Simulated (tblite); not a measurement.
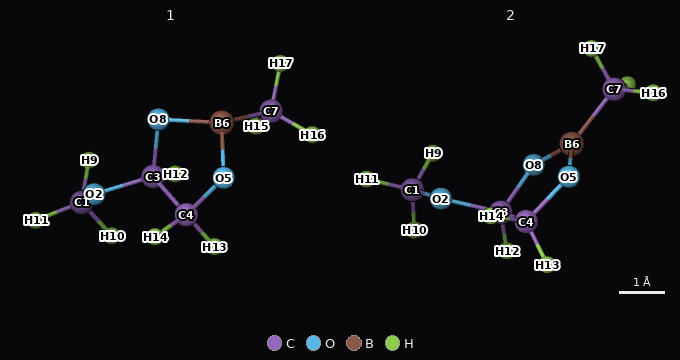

Two geometries of C4H9BO3, drawn at one scale. One is the start of a relaxation, the other its converged end. A ball-and-stick model, seen from a free direction.

All numbers below come from tblite 0.8.0, GFN2-xTB geometry optimisation, gas phase. 

**Which of the two is the end point?**

Structure 2 is the relaxed one. The largest move after the best rigid fit is that of O8, 1.88 Å. By element the largest moves are O 1.88 Å, H 1.75 Å, B 0.93 Å, C 0.87 Å. Among the contacts that change: O5–B6 1.477 → 1.363 Å, B6–O8 1.476 → 1.374 Å, C3–C4 1.499 → 1.546 Å, C1–O2 1.377 → 1.415 Å. Among the angles between lasting bonds that change: C3–O8–B6 97.8° → 109.2°, O5–B6–O8 101.9° → 111.8°, C4–O5–B6 101.3° → 109.2°. Groups turn about O2–C3 by about 50°. The energy falls by 2.401 eV in 85 geometry steps. The run took 0.88 s on 1 thread of Arm Neoverse N1, on a shared host.
